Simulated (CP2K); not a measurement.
# BLYP-D3(BJ)/DZVP-MOLOPT-SR-GTH (core potential) run of [BF2]+ (SMILES F[B+]F)

What is the vertical ionisation energy of [BF2]+ at BLYP-D3(BJ)/DZVP-MOLOPT-SR-GTH (core potential)? 

The results are computed with CP2K 2026.2.

2 further runs of the same task are left out: 2 set aside as unsound or not needed.

## Step 1: The structure to begin with

[BF2]+ has 3 atoms, charge +1, and is taken as a singlet. SMILES: `F[B+]F`. The shape is that of a PBE0-D4/def2-TZVP optimisation.

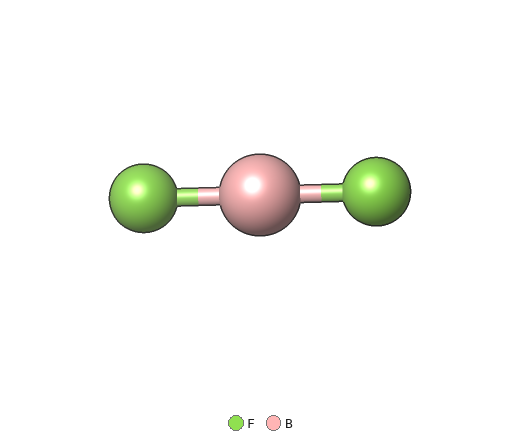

The structure, seen from a chosen angle (fluorine green, boron pink).

## Step 2: A single-point energy at BLYP-D3(BJ)/DZVP-MOLOPT-SR-GTH (core potential)

The input, molecule.xyz:

```xyz
3

F      0.329710     1.140520     0.307700
B      0.000000     0.000000     0.000000
F     -0.329720    -1.140520    -0.307700
```

The input, calc.inp:

```
&global
 project calc
 run_type ENERGY
 print_level MEDIUM
&end global

&force_eval
 method Quickstep
 &dft
  basis_set_file_name BASIS_MOLOPT
  potential_file_name GTH_POTENTIALS
  charge 1
  &qs
   method GPW
   eps_default 1.0E-10
  &end qs
  ! plane-wave cutoff in Ry
  &mgrid
   cutoff 400
   rel_cutoff 50
   ngrids 4
  &end mgrid
  ! no periodic images
  &poisson
   periodic NONE
   poisson_solver MULTIPOLE
  &end poisson
  &scf
   scf_guess ATOMIC
   eps_scf 1.0E-06
   max_scf 80
   added_mos 10
   &diagonalization
    algorithm STANDARD
   &end diagonalization
   &mixing
    method BROYDEN_MIXING
    alpha 0.3
    nbuffer 8
   &end mixing
  &end scf
  ! functional
  &xc
   &xc_functional BLYP
   &end xc_functional
   &vdw_potential
    potential_type PAIR_POTENTIAL
    &pair_potential
     type DFTD3(BJ)
     parameter_file_name dftd3.dat
     reference_functional BLYP
     r_cutoff 15
    &end pair_potential
   &end vdw_potential
  &end xc
  ! extra output
  &print
   &moments
    periodic F
    reference COM
    max_moment 1
   &end moments
   &mo ON
    energies T
    occupation_numbers T
    ndigits 6
    &each
     qs_scf 0
    &end each
    add_last NUMERIC
   &end mo
   &hirshfeld OFF
   &end hirshfeld
  &end print
 &end dft
 ! atoms, cell and kinds
 &subsys
  ! box in angstrom
  &cell
   abc 7.7 9.3 7.6
   periodic NONE
  &end cell
  &topology
   coord_file_name molecule.xyz
   coord_file_format XYZ
   &center_coordinates
   &end center_coordinates
  &end topology
  &kind F
   basis_set DZVP-MOLOPT-SR-GTH-q7
   potential GTH-BLYP-q7
  &end kind
  &kind B
   basis_set DZVP-MOLOPT-SR-GTH-q3
   potential GTH-BLYP-q3
  &end kind
 &end subsys
&end force_eval
```

On the command line:

```console
OMP_NUM_THREADS=1 cp2k.psmp calc.inp > calc.out
```

Log:

```text
CP2K| version string:                                       CP2K version 2026.2
[...]
 GLOBAL| Method name                                                        CP2K
[...]
 GLOBAL| Run type                                                         ENERGY
[...]
 DFT| Spin restricted Kohn-Sham (RKS) calculation                            RKS
 DFT| Multiplicity                                                             1
[...]
 DFT| Charge                                                                   1
[...]
 FUNCTIONAL| BECKE88:
 FUNCTIONAL| LYP:
[...]
 QS| Method:                                                                 GPW
[...]
 QS| Density cutoff [a.u.]:                                                200.0
[...]
 QS| Relative density cutoff [a.u.]:                                        25.0
[...]
                             - Atoms:                                          3
[...]
                             - Spherical basis functions:                     39
[...]
 Number of electrons:                                                         16
[...]
     1 NoMix/Diag. 0.30E+00    0.5     1.63132275       -50.3121331903 -5.03E+01
[...]
    30 Broy./Diag. 0.30E+00    0.6     0.00000084       -50.9983864535 -1.02E-05
  *** SCF run converged in    30 steps ***
[...]
  Overlap energy of the core charge distribution:               0.00001923214066
  Self energy of the core charge distribution:               -135.26701692240979
  Core Hamiltonian energy:                                     37.88387235749861
  Hartree energy:                                              56.43452374991757
  Exchange-correlation energy:                                -10.04821738478969
  Dispersion energy:                                           -0.00156748583410
  Total energy:                                               -50.99838645347675
[...]
                     Mulliken Population Analysis
 #  Atom  Element  Kind  Atomic population                           Net charge
       1     F        1          6.920663                              0.079337
       2     B        2          2.158699                              0.841301
       3     F        1          6.920638                              0.079362
 # Total charge                             16.000000                  1.000000
[...]
  Dipole moment [Debye]
    X=  0.3485949E-04 Y= -0.1196087E-04 Z=  0.2610081E-05  Total=      0.0000369
 ENERGY| Total FORCE_EVAL ( QS ) energy [hartree]            -50.998386453476748
[...]
```

It took 20 s on 1 thread of Arm Neoverse V1, shared host; peak memory 0.88 GiB.

## Step 3: Doublet [BF2]2+

The input, gas.inp:

```
&GLOBAL
 PROJECT_NAME gas
 RUN_TYPE ENERGY
 PRINT_LEVEL MEDIUM
&END GLOBAL
&FORCE_EVAL
 METHOD Quickstep
 &DFT
  BASIS_SET_FILE_NAME BASIS_MOLOPT
  POTENTIAL_FILE_NAME GTH_POTENTIALS
  CHARGE 2
  MULTIPLICITY 2
  UKS T
  ! Quickstep
  &QS
   METHOD GPW
   EPS_DEFAULT 1.0E-10
  &END QS
  ! real-space grids
  &MGRID
   CUTOFF 400
   REL_CUTOFF 50
   NGRIDS 4
  &END MGRID
  &POISSON
   PERIODIC NONE
   POISSON_SOLVER MULTIPOLE
  &END POISSON
  &SCF
   SCF_GUESS ATOMIC
   EPS_SCF 1.0E-05
   MAX_SCF 40
   &OT
    MINIMIZER DIIS
    PRECONDITIONER FULL_ALL
   &END OT
   &OUTER_SCF
    EPS_SCF 1.0E-05
    MAX_SCF 2
   &END OUTER_SCF
  &END SCF
  &XC
   &XC_FUNCTIONAL BLYP
   &END XC_FUNCTIONAL
   &VDW_POTENTIAL
    POTENTIAL_TYPE PAIR_POTENTIAL
    &PAIR_POTENTIAL
     TYPE DFTD3(BJ)
     PARAMETER_FILE_NAME dftd3.dat
     REFERENCE_FUNCTIONAL BLYP
     R_CUTOFF 15
    &END PAIR_POTENTIAL
   &END VDW_POTENTIAL
  &END XC
  ! extra output
  &PRINT
   &MOMENTS
    PERIODIC F
    REFERENCE COM
    MAX_MOMENT 1
   &END MOMENTS
   &MO_CUBES
    NLUMO 2
    NHOMO -1
    WRITE_CUBE F
   &END MO_CUBES
   &HIRSHFELD OFF
   &END HIRSHFELD
  &END PRINT
 &END DFT
 ! structure
 &SUBSYS
  &CELL
   ABC 7.7 9.3 7.6
   PERIODIC NONE
  &END CELL
  &COORD
   F      0.329710     1.140520     0.307700
   B      0.000000     0.000000     0.000000
   F     -0.329720    -1.140520    -0.307700
  &END COORD
  &TOPOLOGY
   &CENTER_COORDINATES
   &END CENTER_COORDINATES
  &END TOPOLOGY
  &KIND F
   BASIS_SET DZVP-MOLOPT-SR-GTH-q7
   POTENTIAL GTH-BLYP-q7
  &END KIND
  &KIND B
   BASIS_SET DZVP-MOLOPT-SR-GTH-q3
   POTENTIAL GTH-BLYP-q3
  &END KIND
 &END SUBSYS
&END FORCE_EVAL
```

On the command line:

```console
OMP_NUM_THREADS=1 cp2k.psmp gas.inp > gas.out
```

Log:

```text
CP2K| version string:                                       CP2K version 2026.2
[...]
 GLOBAL| Method name                                                        CP2K
[...]
 GLOBAL| Run type                                                         ENERGY
[...]
 DFT| Spin unrestricted (spin-polarized) Kohn-Sham calculation               UKS
 DFT| Multiplicity                                                             2
[...]
 DFT| Charge                                                                   2
[...]
 FUNCTIONAL| BECKE88:
 FUNCTIONAL| LYP:
[...]
 QS| Method:                                                                 GPW
[...]
 QS| Density cutoff [a.u.]:                                                200.0
[...]
 QS| Relative density cutoff [a.u.]:                                        25.0
[...]
                             - Atoms:                                          3
[...]
                             - Spherical basis functions:                     39
[...]
 Number of electrons:                                                          8
[...]
     1 OT DIIS     0.15E+00    1.0     0.20944033       -47.3092963205 -4.73E+01
[...]
    33 OT DIIS     0.15E+00    1.1     0.00000243       -50.0597310507  3.38E-08
  *** SCF run converged in    33 steps ***
[...]
  Overlap energy of the core charge distribution:               0.00001923214066
  Self energy of the core charge distribution:               -135.26701692240979
  Core Hamiltonian energy:                                     37.07840976064671
  Hartree energy:                                              57.71903805133757
  Exchange-correlation energy:                                 -9.58861368662999
  Dispersion energy:                                           -0.00156748583410
  Total energy:                                               -50.05973105074894
[...]
                     Mulliken Population Analysis
 #  Atom  Element  Kind  Atomic population (alpha,beta) Net charge  Spin moment
       1     F        1         3.539945     3.013207     0.446848     0.526738
       2     B        2         0.920068     0.973576     1.106356    -0.053508
       3     F        1         3.539987     3.013217     0.446796     0.526770
 # Total charge and spin        8.000000     7.000000     2.000000     1.000000
[...]
  Dipole moment [Debye]
    X=  0.1558961E-03 Y= -0.9789940E-05 Z= -0.4781468E-05  Total=      0.0001563
[...]
 WARNING : did not converge in ot_eigensolver
 number of iterations          299  exceeded maximum
 current gradient / target gradient   9.3930381606840166E-005  /    1.0000000000000001E-005
[...]
 HOMO - LUMO gap [eV] :    0.689916
 ENERGY| Total FORCE_EVAL ( QS ) energy [hartree]            -50.059731050748944
[...]
```

Wall time 80 s (1 thread of Arm Neoverse V1, shared host); peak memory 0.67 GiB.

## Step 4: Results

Level: BLYP-D3(BJ)/DZVP-MOLOPT-SR-GTH (core potential).

| quantity | value |
| --- | --- |
| singlet [BF2]+: total energy | -50.99839 Eh |
| singlet [BF2]+: HOMO energy | -20.55 eV |
| singlet [BF2]+: LUMO energy | -9.48 eV |
| singlet [BF2]+: HOMO–LUMO gap | 11.08 eV |
| singlet [BF2]+: dispersion energy | -4.12 kJ/mol |
| doublet [BF2]2+: total energy | -50.05973 Eh |
| doublet [BF2]2+: HOMO energy (highest over α and β) | -31.22 eV |
| doublet [BF2]2+: LUMO energy (lowest over α and β) | -30.53 eV |
| doublet [BF2]2+: dispersion energy | -4.12 kJ/mol |
| doublet [BF2]2+: ⟨S²⟩ | 0.759 |
| vertical ionisation energy (to the doublet dication) | 25.542 eV |

What this shows: Removing an electron at fixed nuclei costs 25.54 eV (2464 kJ/mol). −ε(HOMO) before ionisation, 20.55 eV, is 4.99 eV below this ionisation energy.
